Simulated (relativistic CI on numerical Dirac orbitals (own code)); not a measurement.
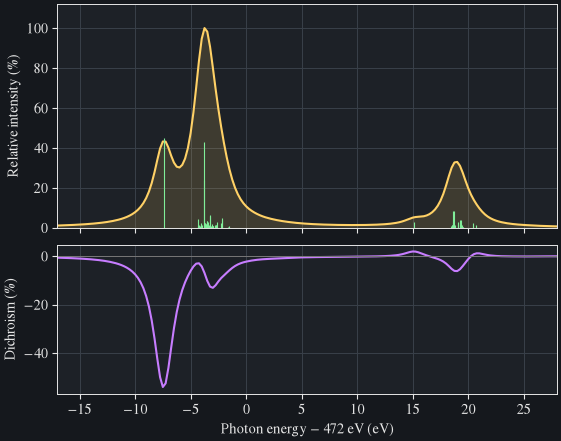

M₂,₃ X-ray absorption of Ru³⁺, [Kr] 4d⁵, in a field of D3d symmetry with 10Dq = 35,200, Dσ = 510, Dτ = 260 cm⁻¹. Sticks are the strongest transitions, on a scale of their own. Multiplet model: relativistic Dirac–Coulomb–Breit theory, one configuration a step, Slater integrals scaled by 0.7, 300 K, Voigt broadening (Lorentzian 2 eV, Gaussian 0.4 eV full widths), computed with a radial Dirac CI code. Dichroism is for the ground state at zero temperature, magnetised by an exchange field of 10 meV on Sz.

Give the peaks, the centroid and the ground-state spin.

Answer. The main maxima lie at 464.6 eV (43), 468.3 eV (100) and 490.9 eV (33), heights in % of the largest; the centroid is at 472.4 eV. The lower edge holds 0.79 of the intensity (branching ratio, edges parted at 482 eV), and the core spin-orbit splitting of the orbitals is 22.6 eV. The ground state has S = 0.51. The circular dichroism (Δm = −1 less Δm = +1) is largest at 464.5 eV, −54 % of the isotropic maximum; its integrals over the lower and upper edge are −0.107 and −0.003 of the sum over the three polarisations. The magnetised ground state has ⟨Lz⟩ = −1.06 and ⟨Sz⟩ = −0.45.

Known limits: free-ion energies, so absolute edge positions are off by a few eV from solids.
